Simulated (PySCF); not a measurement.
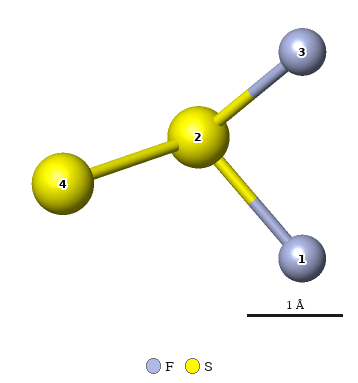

*The structure (ball-and-stick view, seen at a tilt; atoms are numbered from 1 in the order of the input).*

Bond lengths as drawn: F–S 1.68 Å and S–S 1.87 Å.

**Single-point calculation of S2F2 (charge +1)**

System: S2F2 (Thio-thionyl fluoride), charge +1, multiplicity 2.
Method: HF/STO-3G, UHF (PySCF 2.14.0).

The geometry is that of the parent species in another charge or spin state. The geometry comes from this level: GFN2-xTB.

Input file (calc.py):
```python
from pyscf import gto, scf

system = gto.M(
    atom='F 0.766610 0.341640 1.237090; S -0.514710 -0.073220 0.231030; F 0.333030 -1.428520 -0.291570; S -0.584940 1.160090 -1.176550',
    basis='sto-3g',
    spin=1,
    verbose=3,
    charge=1,
    max_memory=1860,
)

calc0 = scf.UHF(system)
calc0.conv_tol = 1e-10
calc0.kernel()
if not calc0.converged:
    calc0 = calc0.newton().run(calc0.mo_coeff, calc0.mo_occ)

e_tot = calc0.e_tot
print('E(%s) = %.9f' % ('HF', e_tot))
```

Command:
```bash
OMP_NUM_THREADS=1 python calc.py
```

What the program printed:
```
WARN: HOMO -0.29763993213172 >= LUMO -0.29763993213172

converged SCF energy = -982.070297330466  <S^2> = 0.8177098  2S+1 = 2.0666009
E(HF) = -982.070297330
```

Results in brief:

```csv
quantity,value
outcome,converged
total energy,−982.070297 hartree
basis functions,28
⟨S²⟩,0.818
hardware,"1 thread of Arm Neoverse V1, 24 GiB of memory available, shared host"
wall time,0.83 s
peak memory,0.099 GiB
```

Remarks:

Further notes kept with the run: dipole of an ion depends on the origin.
